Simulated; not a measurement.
**ThSb: 5 runs along one coordinate**

System: ThSb (2 atoms in the cell).
Method: DFT PBE, scalar-relativistic, plane waves, PAW, no spin polarisation.

The 5 runs differ only in the geometry, by an even scaling of the cell at fixed fractional positions. The structure was built on a prototype by a generator; it need not be a known phase.

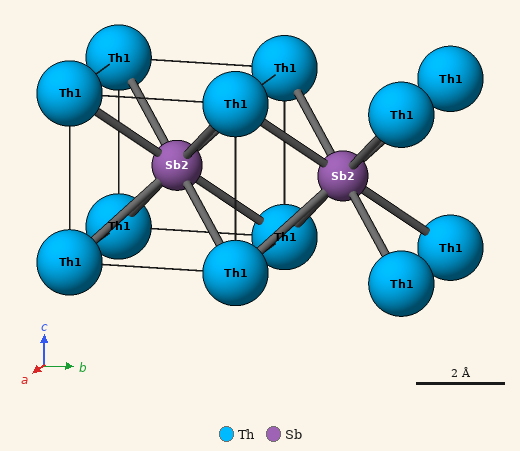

Figure 1. The structure of run 3 (ball-and-stick view of the cell of the calculation, repeated 1 × 2 × 1, seen slightly off an axis; atoms are numbered from 1 in the order of the input).

**Input of run 3**
```yaml
crystal:
  lattice:
    - [3.941374867, 0.0, 0.0]
    - [0.0, 3.941374867, 0.0]
    - [0.0, 0.0, 3.941374867]
  atoms:
    - { symbol: Th, position: [0.0, 0.0, 0.0] }
    - { symbol: Sb, position: [0.5, 0.5, 0.5] }
basis:
  ecutwfc: 420
  ecutrho_ratio: 4
kpoints:
  mp_grid: { grid: [10, 10, 10] }
hamiltonian:
  xc: pbe
scf:
  occupations: { method: gaussian, width: 0.05 }
output:
  forces: true
  stress: true
  eigenvalues: true
```

Run 2 differs from it as follows:
```diff
-    - [3.941374867, 0.0, 0.0]
-    - [0.0, 3.941374867, 0.0]
-    - [0.0, 0.0, 3.941374867]
+    - [3.9121340691, 0.0, 0.0]
+    - [0.0, 3.9121340691, 0.0]
+    - [0.0, 0.0, 3.9121340691]
```

**Results, with one run withheld**

| run | volume per atom (Å³) | free energy per atom, from the lowest run given (meV) | pressure (GPa) |
| --- | --- | --- | --- |
| 1 | 29.714 | 0.00 | −2.42 |
| 2 | 29.937 | ? | ? |
| 3 | 30.614 | 19.32 | −4.41 |
| 4 | 30.801 | 24.69 | −4.78 |
| 5 | 31.664 | 54.84 | −6.36 |

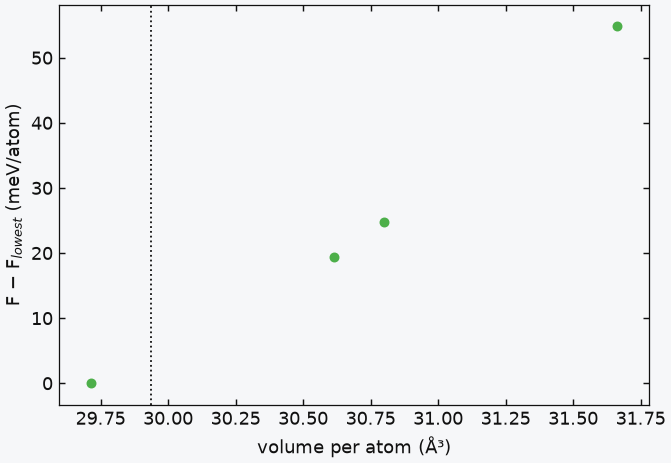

Figure 2. Free energy per atom of the runs given; the dotted line marks run 2.

Estimate the energy of run 2 from the others.

A quadratic polynomial in V^(−2/3) (the Birch–Murnaghan form), fitted to the 4 runs given, misses them by under 0.01 meV per atom. With x = V^(−2/3) − 0.10203 Å⁻², it reads F = 21.272 − 12812 x + 1.4392e+06 x² (meV per atom). At run 2 it gives 3.73 meV per atom, and the run itself gives 3.74. The slope of the fit gives a pressure −dF/dV of −2.94 GPa there, and the run prints −2.95 GPa. The fit has no minimum inside this range.

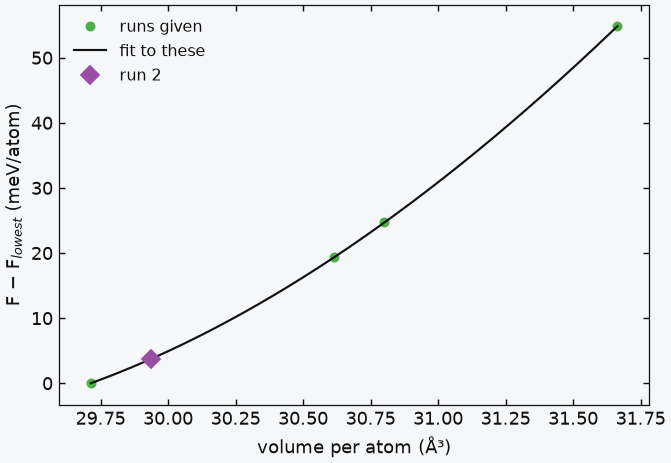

Figure 3. The fit and the withheld run.

**Output, shortened to warnings, some set-up lines, iterations and results (run 2)**
```
Basis set: ecut = 420 eV, 1189 PW (Γ), exchange–correlation on 54×54×54 points (8 copies of the dense FFT grid, shifted against one another)
Symmetry: 48 space group operations
k-points: 56 of 1000
Initial density: superposition of atomic densities (neutral atoms: chi_scale 0, normalization atom), corrected by the library's trained network
[...]
SCF iter   1: F=—  HF=-19719.752300 eV  |F-HF|=—  |Δ(HF+E_count)|=         —  Δρ=3.80e-3  dr2=6.83e-3  ethr=1.77e-3  ⟨swp⟩=5.1  Hψ=4402  notcnv=0
SCF iter   2: F=—  HF=-19719.752679 eV  |F-HF|=—  |Δ(HF+E_count)|=   3.79e-4  Δρ=2.21e-3  dr2=2.03e-3  ethr=2.53e-5  ⟨swp⟩=2.4  Hψ=2077  notcnv=0  defer=3
SCF iter   3: F=—  HF=-19719.753443 eV  |F-HF|=—  |Δ(HF+E_count)|=   7.65e-4  Δρ=4.56e-4  dr2=1.27e-4  ethr=7.53e-6  ⟨swp⟩=2.9  Hψ=1708  notcnv=0  defer=3
SCF iter   4: F=—  HF=-19719.753417 eV  |F-HF|=—  |Δ(HF+E_count)|=   2.62e-5  Δρ=1.61e-4  dr2=1.32e-5  ethr=4.72e-7  ⟨swp⟩=2.4  Hψ=1654  notcnv=0  defer=3
SCF iter   5: F=—  HF=-19719.753427 eV  |F-HF|=—  |Δ(HF+E_count)|=   9.92e-6  Δρ=3.71e-5  dr2=5.70e-7  ethr=4.87e-8  ⟨swp⟩=2.0  Hψ=1690  notcnv=0  defer=3
SCF iter   6: F=-19719.753427 eV  HF=-19719.753427 eV  |F-HF|=5.14e-9  |Δ(HF+E_count)|=   2.07e-7  Δρ=5.12e-6  dr2=1.23e-8  ethr=3.70e-10  ⟨swp⟩=7.1  Hψ=4855  notcnv=0
SCF 1 converged in 6 iterations: F = -19719.753427 eV  dr2 = 1.23e-8
SCF converged after 6 iterations
Free energy (F): -19719.753427 eV
Harris-Foulkes:  -19719.753427 eV  (|F-HF|=5.14e-9)
Internal energy: -19719.747735 eV  (E = F + TS)
E sigma→0 (E₀):  -19719.750581 eV
Entropy (-TS):   -0.005693 eV (-2.846 meV/atom)
Fermi energy:    13.540266 eV
--- Per-component energies (eV) ---
  E_band       = -133.814217
  E_kinetic    = 431.470032
  E_local      = -1854.882518  (includes V_loc(G=0)·N_el)
  E_nonlocal   = 521.554245
  E_hartree    = 792.806389
  E_xc         = -526.868021
  E_vxc        = -273.441800  (∫ρ·V_xc dr)
  E_paw        = -16625.703202  (= ΣΔE_a)
  E_vpaw       = -544.128960  (= ΣTr[D̂ρ^β])
  E_aug_tail   = -0.000002  (compensation charges beyond the density's cutoff)
  E_ewald      = -2458.124657
  E_smearing   = -0.005693  (= −TS)
  E_closure    = -0.000000  (closes the sum)
  Σ components = -19719.753427   (vs F -19719.753427, Δ=0.00e0)
--- Forces (eV/Å), atoms counted from 1 ---
  atom   1  Th    -0.00000000     0.00000000    -0.00000000
  atom   2  Sb     0.00000000    -0.00000000    -0.00000000
  max |Σ_I F_I| component: 2.47e-29 eV/Å
--- Stress (GPa, compression-positive) ---
       -2.945452      -0.000000      -0.000000
        0.000000      -2.945452       0.000000
        0.000000       0.000000      -2.945452
  P = ⅓ Tr σ = -2.9455 GPa (-29.455 kbar)
```

Notes: Spin–orbit coupling is left out, which matters for Th.

Cost: 5 timed runs behind this (PBE single point; inputs of 2 atoms) took 2.2 to 3.7 s of wall time each (median 2.8 s), on 2 threads (processor not recorded). The program was a development build.
